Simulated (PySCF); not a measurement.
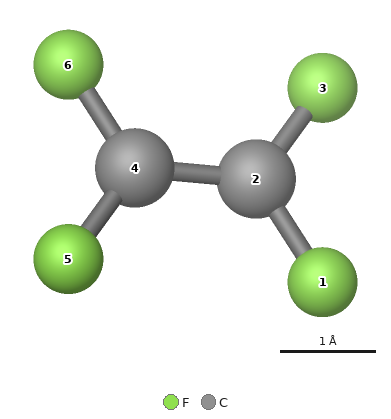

Fig. 1: The starting structure (ball-and-stick view, seen at an oblique angle; atoms are numbered from 1 in the order of the input). Bond lengths as drawn: C–C 1.32 Å and C–F 1.31 Å.

Geometry relaxation, with input and output: C2F4

- system: C2F4, SMILES FC(F)=C(F)F
- method: SVWN5/def2-SVP, RKS (PySCF 2.14.0)

The geometry comes from this level: PBE0-D4/def2-TZVP symmetrised. Figures and captions count atoms from 1; the log counts them from 0 in places.

Input file (input.py):
```python
import numpy
from pyscf import gto, dft, symm
from pyscf.hessian import thermo
from pyscf.geomopt.geometric_solver import kernel as optimise

mol = gto.M(
    atom='geometry.xyz',
    basis='def2-svp',
    max_memory=1860,
    verbose=3,
    charge=0,
)

mf = dft.RKS(mol)
mf.xc = 'svwn'
mf.grids.level = 4
mf.conv_tol = 1e-10
converged, mol_eq = optimise(mf, maxsteps=80)
print('converged:', converged)
print(mol_eq.tostring())

mf.reset(mol_eq)
mol = mol_eq
mf.kernel()
e_tot = mf.e_tot
print('E = %.10f Eh' % e_tot)
hess = mf.Hessian().kernel()
modes = thermo.harmonic_analysis(mol, hess)
print('frequencies (1/cm)', numpy.round(modes['freq_wavenumber'], 1))
symm.geom.TOLERANCE = 1e-3  # for the symmetry number
th = thermo.thermo(mf, modes['freq_au'], 298.15, 101325)
thermo.dump_thermo(mol, th)
```

File geometry.xyz:
```
6

F      1.162180    -1.123842    -0.700296
C      0.195438    -0.629505     0.033387
F     -0.344509    -1.509914     0.839984
C     -0.195436     0.629505    -0.033385
F      0.344540     1.509926    -0.839950
F     -1.162212     1.123831     0.700263
```

Launched with:
```bash
OMP_NUM_THREADS=1 python input.py
```

What the program printed:
```
#|     Arguments passed to driver run_optimizer():      |#
customengine              <pyscf.geomopt.geometric_solver.PySCFEngine object>
maxiter                   80
----------------------------------------------------------
Custom engine selected.
Bonds will be generated from interatomic distances less than 1.20 times sum of covalent radii
18 internal coordinates being used (instead of 18 Cartesians)
Internal coordinate system (atoms numbered from 1):
Distance 1-2
Distance 2-3
Distance 2-4
Distance 4-5
Distance 4-6
Angle 1-2-4
Angle 3-2-4
Angle 2-4-6
Angle 5-4-6
Out-of-Plane 2-1-3-4
Out-of-Plane 4-2-5-6
Dihedral 1-2-4-5
Dihedral 1-2-4-6
Dihedral 3-2-4-5
Dihedral 3-2-4-6
Translation-X 1-6
Translation-Y 1-6
Translation-Z 1-6
Rotation-A 1-6
Rotation-B 1-6
Rotation-C 1-6
<class 'geometric.internal.Distance'> : 5
<class 'geometric.internal.Angle'> : 4
<class 'geometric.internal.OutOfPlane'> : 2
<class 'geometric.internal.Dihedral'> : 4
<class 'geometric.internal.TranslationX'> : 1
<class 'geometric.internal.TranslationY'> : 1
<class 'geometric.internal.TranslationZ'> : 1
<class 'geometric.internal.RotationA'> : 1
<class 'geometric.internal.RotationB'> : 1
<class 'geometric.internal.RotationC'> : 1
> ===== Optimization Info: ====
> Job type: Energy minimization
> Maximum number of optimization cycles: 80
> Initial / maximum trust radius (Angstrom): 0.100 / 0.300
> Convergence Criteria:
> Will converge when all 5 criteria are reached:
>  |Delta-E| < 1.00e-06
>  RMS-Grad  < 3.00e-04
>  Max-Grad  < 4.50e-04
>  RMS-Disp  < 1.20e-03
>  Max-Disp  < 1.80e-03
> === End Optimization Info ===

Geometry optimization cycle 1
Cartesian coordinates (Angstrom)
 Atom        New coordinates             dX        dY        dZ
   F   1.162180  -1.123842  -0.700296    0.000000  0.000000  0.000000
   C   0.195438  -0.629505   0.033387    0.000000  0.000000  0.000000
   F  -0.344509  -1.509914   0.839984    0.000000  0.000000  0.000000
   C  -0.195436   0.629505  -0.033385    0.000000  0.000000  0.000000
   F   0.344540   1.509926  -0.839950   -0.000000  0.000000  0.000000
   F  -1.162212   1.123831   0.700263    0.000000  0.000000  0.000000

WARN: Mole.unit (angstrom) is changed to Bohr

converged SCF energy = -471.97353119199
--------------- RKS_Scanner gradients ---------------
         x                y                z
0 F     0.0021685022    -0.0024299025    -0.0012036735
1 C    -0.0078204570     0.0252016069    -0.0013397771
2 F    -0.0004541121    -0.0030989845     0.0014842484
3 C     0.0078225812    -0.0252049038     0.0013393502
4 F     0.0004562513     0.0031012489    -0.0014836697
5 F    -0.0021727769     0.0024309344     0.0012035239
----------------------------------------------
cycle 1: E = -471.973531192  dE = -471.974  norm(grad) = 0.0380069
Step    0 : Gradient = 1.552e-02/2.642e-02 (rms/max) Energy = -471.9735311920
Hessian Eigenvalues: 2.30000e-02 2.72762e-02 2.83575e-02 ... 6.43744e-01 6.43752e-01 6.43755e-01

Geometry optimization cycle 2
Cartesian coordinates (Angstrom)
 Atom        New coordinates             dX        dY        dZ
   F   1.166205  -1.115183  -0.706670    0.004025  0.008659 -0.006374
   C   0.198706  -0.640296   0.034150    0.003268 -0.010791  0.000763
   F  -0.349477  -1.508395   0.844278   -0.004968  0.001519  0.004294
   C  -0.199436   0.634982  -0.031646   -0.004000  0.005477  0.001739
   F   0.348717   1.503106  -0.841766    0.004177 -0.006820 -0.001816
   F  -1.164713   1.125787   0.701657   -0.002501  0.001956  0.001394
converged SCF energy = -471.973902290252
--------------- RKS_Scanner gradients ---------------
         x                y                z
0 F     0.0015320431     0.0012147252    -0.0018578663
1 C     0.0011458574    -0.0015463545    -0.0005424518
2 F    -0.0019903524     0.0006040031     0.0016457918
3 C    -0.0001777443    -0.0012289099     0.0005901468
4 F     0.0007769607     0.0000960132    -0.0007532072
5 F    -0.0012822634     0.0008641327     0.0009110137
----------------------------------------------
cycle 2: E = -471.97390229  dE = -0.000371098  norm(grad) = 0.00495973
Step    1 : Displace = 8.495e-03/1.166e-02 (rms/max) Trust = 1.000e-01 (=) Grad = 2.025e-03/2.697e-03 (rms/max) E (change) = -471.9739022903 (-3.711e-04) Quality = 0.836
Hessian Eigenvalues: 2.30000e-02 2.72762e-02 2.83575e-02 ... 6.43745e-01 6.43754e-01 6.93981e-01

Geometry optimization cycle 3
Cartesian coordinates (Angstrom)
 Atom        New coordinates             dX        dY        dZ
   F   1.160856  -1.132701  -0.695271   -0.005349 -0.017519  0.011399
   C   0.197565  -0.637311   0.034351   -0.001141  0.002985  0.000201
   F  -0.339394  -1.516163   0.837807    0.010083 -0.007768 -0.006471
   C  -0.198748   0.642317  -0.034948    0.000689  0.007335 -0.003302
   F   0.342973   1.516306  -0.841202   -0.005744  0.013201  0.000564
   F  -1.163499   1.127354   0.699629    0.001214  0.001567 -0.002028
converged SCF energy = -471.973880086851
--------------- RKS_Scanner gradients ---------------
         x                y                z
0 F    -0.0010666335    -0.0018444538     0.0016225320
1 C     0.0003114532    -0.0017746041     0.0003143042
2 F     0.0019266816    -0.0014468539    -0.0013070944
3 C    -0.0014126821     0.0044680840    -0.0002116731
4 F    -0.0003161947     0.0006047816     0.0000918196
5 F     0.0005551938    -0.0000049211    -0.0005067158
----------------------------------------------
cycle 3: E = -471.973880087  dE = 2.22034e-05  norm(grad) = 0.00640896
Step    2 : Displace = 1.265e-02/2.123e-02 (rms/max) Trust = 1.414e-01 (+) Grad = 2.616e-03/4.691e-03 (rms/max) E (change) = -471.9738800869 (+2.220e-05) Quality = -0.217
Hessian Eigenvalues: 2.30000e-02 2.72762e-02 2.83575e-02 ... 6.43747e-01 6.43806e-01 7.58946e-01

Geometry optimization cycle 4
Cartesian coordinates (Angstrom)
 Atom        New coordinates             dX        dY        dZ
   F   1.162913  -1.124398  -0.699997    0.002057  0.008303 -0.004727
   C   0.197881  -0.638032   0.034324    0.000316 -0.000722 -0.000027
   F  -0.345239  -1.510421   0.841330   -0.005844  0.005743  0.003523
   C  -0.197933   0.638096  -0.034285    0.000815 -0.004221  0.000664
   F   0.345088   1.510746  -0.841307    0.002115 -0.005560 -0.000104
   F  -1.162939   1.123783   0.700272    0.000560 -0.003571  0.000643
converged SCF energy = -471.973954103111
--------------- RKS_Scanner gradients ---------------
         x                y                z
0 F    -0.0001230762    -0.0000895050     0.0001372532
1 C    -0.0000019373    -0.0003191125     0.0001074408
2 F     0.0001429870    -0.0001968975    -0.0000713176
3 C    -0.0001611207     0.0003535641     0.0000325793
4 F    -0.0000652365     0.0002766570    -0.0000296532
5 F     0.0002081226    -0.0000249014    -0.0001759529
----------------------------------------------
cycle 4: E = -471.973954103  dE = -7.40163e-05  norm(grad) = 0.000726825
Step    3 : Displace = 6.370e-03/9.811e-03 (rms/max) Trust = 6.324e-03 (-) Grad = 2.967e-04/3.899e-04 (rms/max) E (change) = -471.9739541031 (-7.402e-05) Quality = 0.978
Hessian Eigenvalues: 2.30000e-02 2.72762e-02 2.83575e-02 ... 6.43748e-01 6.48589e-01 7.61698e-01

Geometry optimization cycle 5
Cartesian coordinates (Angstrom)
 Atom        New coordinates             dX        dY        dZ
   F   1.163191  -1.123118  -0.700367    0.000278  0.001279 -0.000370
   C   0.197877  -0.637575   0.034318   -0.000005  0.000457 -0.000006
   F  -0.345328  -1.509760   0.841446   -0.000089  0.000661  0.000116
   C  -0.198564   0.637844  -0.033749   -0.000631 -0.000252  0.000535
   F   0.346354   1.508151  -0.841827    0.001266 -0.002596 -0.000521
   F  -1.163750   1.124258   0.700509   -0.000812  0.000475  0.000237
converged SCF energy = -471.973954547332
--------------- RKS_Scanner gradients ---------------
         x                y                z
0 F     0.0000200075    -0.0000768235    -0.0000017185
1 C     0.0000497426     0.0002042436    -0.0001200100
2 F     0.0000442862     0.0000128427    -0.0000506623
3 C    -0.0001336171     0.0000491777     0.0001114998
4 F     0.0001228624    -0.0001944466    -0.0000425417
5 F    -0.0001022604     0.0000061109     0.0001022962
----------------------------------------------
cycle 5: E = -471.973954547  dE = -4.4422e-07  norm(grad) = 0.000421862
Step    4 : Displace = 1.434e-03/2.728e-03 (rms/max) Trust = 8.943e-03 (+) Grad = 1.722e-04/2.421e-04 (rms/max) E (change) = -471.9739545473 (-4.442e-07) Quality = 0.319
Hessian Eigenvalues: 2.30000e-02 2.72762e-02 2.83575e-02 ... 6.44240e-01 6.62422e-01 7.02703e-01

Geometry optimization cycle 6
Cartesian coordinates (Angstrom)
 Atom        New coordinates             dX        dY        dZ
   F   1.163315  -1.123649  -0.700031    0.000124 -0.000531  0.000336
   C   0.197974  -0.637884   0.034445    0.000097 -0.000310  0.000127
   F  -0.345937  -1.509231   0.842026   -0.000609  0.000529  0.000579
   C  -0.198022   0.637651  -0.034303    0.000542 -0.000193 -0.000554
   F   0.345717   1.509228  -0.841800   -0.000637  0.001077  0.000028
   F  -1.163306   1.123645   0.700036    0.000445 -0.000613 -0.000473
converged SCF energy = -471.973955033567
--------------- RKS_Scanner gradients ---------------
         x                y                z
0 F     0.0000106838     0.0000422220    -0.0000337770
1 C    -0.0000237263     0.0000064863     0.0000166087
2 F    -0.0000275014     0.0000234897     0.0000125536
3 C     0.0000227088    -0.0001014714     0.0000171743
4 F    -0.0000065643     0.0000311760     0.0000005473
5 F     0.0000243960    -0.0000019655    -0.0000131325
----------------------------------------------
cycle 6: E = -471.973955034  dE = -4.86235e-07  norm(grad) = 0.000135197
```

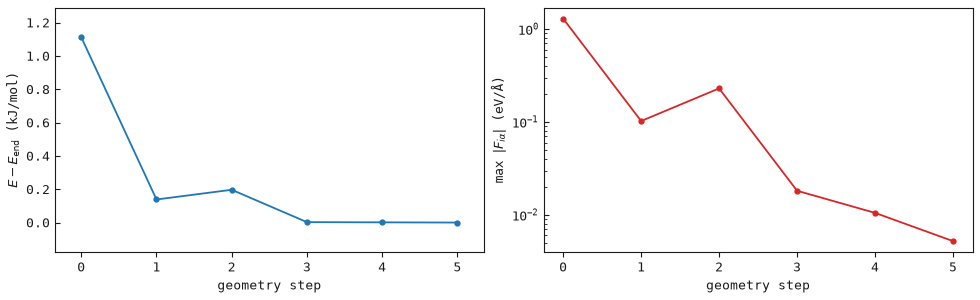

Fig. 2: Progress of the relaxation, step by step (steps are counted from 0). After 5 geometry steps the energy has fallen by 1.11 kJ/mol. The largest force component goes from 1.3 to 0.0052 eV/Å. The largest moves after the best rigid fit, 0.009 Å, are those of C2 and C4. Largest moves by element: C 0.009 Å, F 0.002 Å. Among the contacts that change: C2–C4 1.320 → 1.337 Å. (Atoms are counted from 1 in the order of the input.)

```
Step    5 : Displace = 8.395e-04/1.405e-03 (rms/max) Trust = 8.943e-03 (=) Grad = 5.519e-05/1.054e-04 (rms/max) E (change) = -471.9739550336 (-4.862e-07) Quality = 0.842
Hessian Eigenvalues: 2.30000e-02 2.72762e-02 2.83575e-02 ... 6.44240e-01 6.62422e-01 7.02703e-01
Converged! =D

converged: True
F           1.16331463       -1.12364925       -0.70003109
C           0.19797361       -0.63788438        0.03444533
F          -0.34593710       -1.50923051        0.84202566
C          -0.19802156        0.63765067       -0.03430305
F           0.34571678        1.50922813       -0.84179956
F          -1.16330589        1.12364486        0.70003608
converged SCF energy = -471.9739550336
E = -471.9739550336 Eh
frequencies (1/cm) [ 193.1  195.3  394.2  410.2  523.9  540.5  560.7  815.8 1234.2 1402.6
 1402.7 1908.9]
temperature 298.1500 [K]
pressure 101325.00 [Pa]
Rotational constants [GHz] 5.53756 3.24966 2.04788
Symmetry number 4
Zero-point energy (ZPE) 0.02183 [Eh]   57313.277 [J/mol]
                           tot       elec      trans        rot        vib
Entropy [J/mol/K]       300.303      0.000    166.182     99.641     34.480
Cv [J/mol/K]             71.535      0.000     12.472     12.472     46.592
Cp [J/mol/K]             79.850      0.000     20.786     12.472     46.592
Internal energy [J/mol]                      3718.434   3718.434  63730.857
Internal energy [Eh]   -471.94685  -471.97396
Enthalpy [J/mol]                             6197.391   3718.434  63730.857
Enthalpy [Eh]          -471.94590
Gibbs free energy [J/mol]                  -43349.780 -25989.569  53450.656
Gibbs free energy [Eh] -471.98001
```

Trajectory as extended XYZ (Å, eV, eV/Å), 6 frames, from step=0 to step=5:
```
6
Properties=species:S:1:pos:R:3:forces:R:3 step=0 energy=-12843.05406
F     1.1622   -1.1238   -0.7003   -0.1115   0.1250   0.0619
C     0.1954   -0.6295    0.0334    0.4021  -1.2959   0.0689
F    -0.3445   -1.5099    0.8400    0.0234   0.1594  -0.0763
C    -0.1954    0.6295   -0.0334   -0.4023   1.2961  -0.0689
F     0.3445    1.5099   -0.8399   -0.0235  -0.1595   0.0763
F    -1.1622    1.1238    0.7003    0.1117  -0.1250  -0.0619
6
Properties=species:S:1:pos:R:3:forces:R:3 step=1 energy=-12843.06415
F     1.1662   -1.1152   -0.7067   -0.0788  -0.0625   0.0955
C     0.1987   -0.6403    0.0341   -0.0589   0.0795   0.0279
F    -0.3495   -1.5084    0.8443    0.1023  -0.0311  -0.0846
C    -0.1994    0.6350   -0.0316    0.0091   0.0632  -0.0303
F     0.3487    1.5031   -0.8418   -0.0400  -0.0049   0.0387
F    -1.1647    1.1258    0.7017    0.0659  -0.0444  -0.0468
6
Properties=species:S:1:pos:R:3:forces:R:3 step=2 energy=-12843.06355
F     1.1609   -1.1327   -0.6953    0.0548   0.0948  -0.0834
C     0.1976   -0.6373    0.0344   -0.0160   0.0913  -0.0162
F    -0.3394   -1.5162    0.8378   -0.0991   0.0744   0.0672
C    -0.1987    0.6423   -0.0349    0.0726  -0.2298   0.0109
F     0.3430    1.5163   -0.8412    0.0163  -0.0311  -0.0047
F    -1.1635    1.1274    0.6996   -0.0285   0.0003   0.0261
6
Properties=species:S:1:pos:R:3:forces:R:3 step=3 energy=-12843.06556
F     1.1629   -1.1244   -0.7000    0.0063   0.0046  -0.0071
C     0.1979   -0.6380    0.0343    0.0001   0.0164  -0.0055
F    -0.3452   -1.5104    0.8413   -0.0074   0.0101   0.0037
C    -0.1979    0.6381   -0.0343    0.0083  -0.0182  -0.0017
F     0.3451    1.5107   -0.8413    0.0034  -0.0142   0.0015
F    -1.1629    1.1238    0.7003   -0.0107   0.0013   0.0090
6
Properties=species:S:1:pos:R:3:forces:R:3 step=4 energy=-12843.06558
F     1.1632   -1.1231   -0.7004   -0.0010   0.0040   0.0001
C     0.1979   -0.6376    0.0343   -0.0026  -0.0105   0.0062
F    -0.3453   -1.5098    0.8414   -0.0023  -0.0007   0.0026
C    -0.1986    0.6378   -0.0337    0.0069  -0.0025  -0.0057
F     0.3464    1.5082   -0.8418   -0.0063   0.0100   0.0022
F    -1.1638    1.1243    0.7005    0.0053  -0.0003  -0.0053
6
Properties=species:S:1:pos:R:3:forces:R:3 step=5 energy=-12843.06559
F     1.1633   -1.1236   -0.7000   -0.0005  -0.0022   0.0017
C     0.1980   -0.6379    0.0344    0.0012  -0.0003  -0.0009
F    -0.3459   -1.5092    0.8420    0.0014  -0.0012  -0.0006
C    -0.1980    0.6377   -0.0343   -0.0012   0.0052  -0.0009
F     0.3457    1.5092   -0.8418    0.0003  -0.0016   0.0000
F    -1.1633    1.1236    0.7000   -0.0013   0.0001   0.0007
```

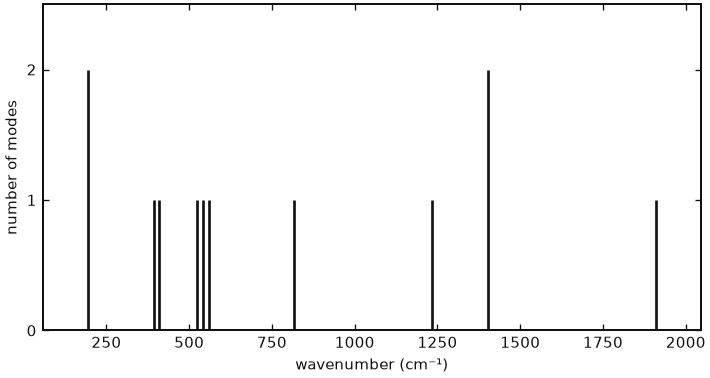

Fig. 3: Harmonic vibrational wavenumbers from the force constants; neighbouring modes closer than 8 cm⁻¹ are counted in one stick. 12 modes from 193 to 1909 cm⁻¹, none imaginary.

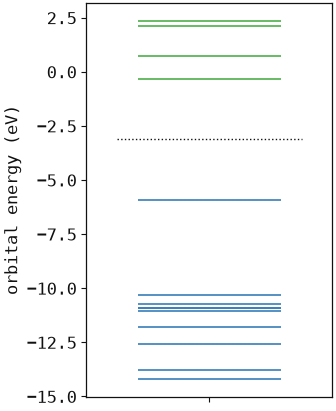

Fig. 4: Orbital energies near the frontier; the dotted line parts filled from empty levels, and levels within 0.02 eV of each other stand side by side. Highest filled −5.90 eV, lowest empty −0.33 eV, 5.57 eV apart.

Results in brief:

```csv
quantity,value
outcome,converged
total energy,−471.973955 hartree
basis functions,84
HOMO,−5.90 eV
LUMO,−0.33 eV
zero-point energy,0.021829 hartree
dipole moment,0.00 D
"wavenumbers, lowest and highest",193 and 1909 cm⁻¹
hardware,"1 thread of Arm Neoverse V1, 24 GiB of memory available, shared host"
wall time,3 min
peak memory,0.69 GiB
```
